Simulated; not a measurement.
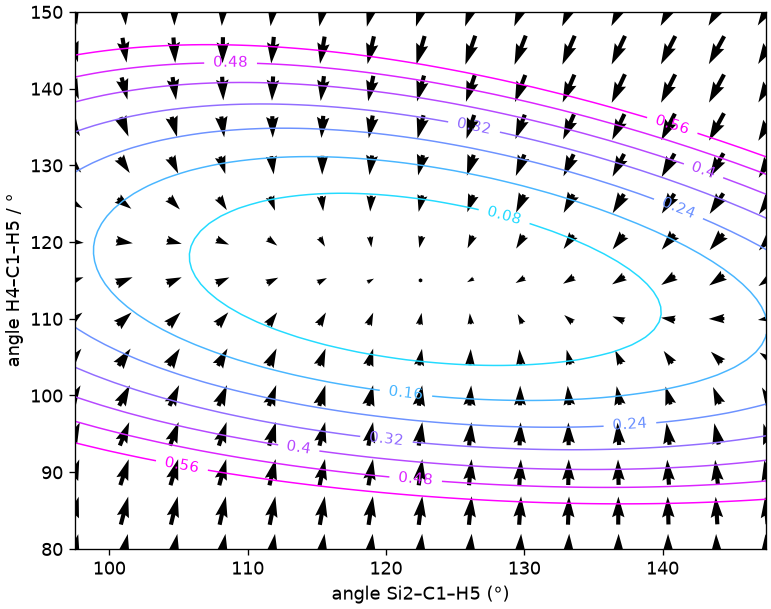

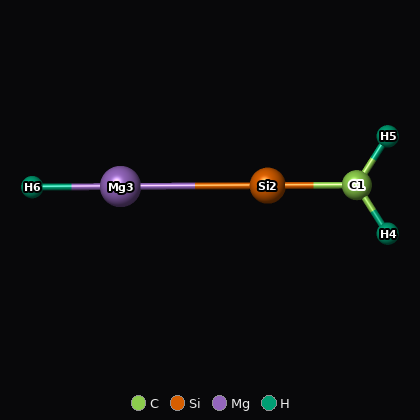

Energy landscape of CH₃MgSi, SMILES C=[Si+][MgH], charge +1. The first coordinate is: angle Si2–C1–H5; the second: angle H4–C1–H5. Nothing is relaxed (all other coordinates rigid). The scan uses a 15 × 15 grid. Energies are in eV, from the lowest grid point. Computed with RHF/def2-TZVP.

Drawn: contour lines labelled in eV (none above 0.56), arrows along the force (downhill), their lengths compressed. Between grid points the surface is interpolated. The second picture is the structure at the lowest point.

Question: What does the map say about the system?

Answer: The lowest grid point is at angle Si2–C1–H5 = 122.5°, angle H4–C1–H5 = 115°. No other kind of well shows on this grid. The highest grid point, angle Si2–C1–H5 = 147.5°, angle H4–C1–H5 = 150°, lies 1.72 eV above the lowest. Round the minimum the valley is somewhat tilted: raising angle Si2–C1–H5 shifts the best value of angle H4–C1–H5 downwards (coupling k₁₂/√(k₁₁k₂₂) about 0.3).

Time for the 225 points that were run: 7.5 min on 1 thread of Arm Neoverse V2, with other jobs on the host.
